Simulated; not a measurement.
# Dipole-allowed lines with 68 electrons: Pa²³⁺

Aim: excitation energies and oscillator strengths as poles of the dipole polarisability below minus the highest eigenvalue. Time-dependent linear response with the Hartree and adiabatic LDA kernel follows each ground state; no spin-orbit coupling. Its values go to the run's result record, not to the log.

The numbers are computed with a radial shooting solver on a logarithmic mesh, Libxc functionals (scalar-relativistic Kohn-Sham, LDA (Slater exchange, Perdew-Wang correlation), spin-polarised, spherical densities, finite nucleus), except any that are marked as measured or tabulated.

2 further runs of the same task are left out: 2 set aside as unsound or not needed.

### 1 The atom as given

- species: Pa²³⁺ ([Xe] 4f14)

### 2 Pa²³⁺, [Xe] 4f14

Settings of this run:

```text
Z 91
configuration [Xe] 4f14 6s0 5d0 6p0 5f0
relativity scalar-relativistic
functional lda,pw
spin polarised
nucleus finite rms 5.6995 fm
c 137.035999084
response adiabatic LDA kernel, real frequencies
```

On the command line:

```sh
$ python run_ks.py task.json out
```

The same process makes all the runs of this session.

What does the calculation give? Wanted: for each run, species; −ε(HOMO); lowest orbital gap; first line; f; strongest line; its f; static α.

The runs gave:

| species | −ε(HOMO) (eV) | lowest orbital gap (eV) | first line (eV) | f | strongest line (eV) | its f | static α (bohr³) | measured (eV) |
| --- | --- | --- | --- | --- | --- | --- | --- | --- |
| Pa²³⁺ | 677.04 | 5p-5d 119.87 | 140.07 | 5.32 | 140.07 | 5.32 | 0.2569 | - |

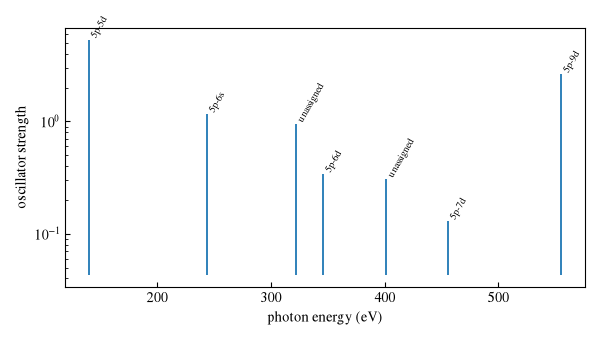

Lines of Pa²³⁺.

In Pa²³⁺ the response moves the first line 20.206 eV above the bare orbital gap, and the lines found carry 90 % of the static polarisability. Very weak lines can be missed, and lines above minus the highest eigenvalue dissolve into this model's continuum.

Cost: 3 timed runs behind this needed 18 to 24 s of wall time each, on one thread (processor not recorded).
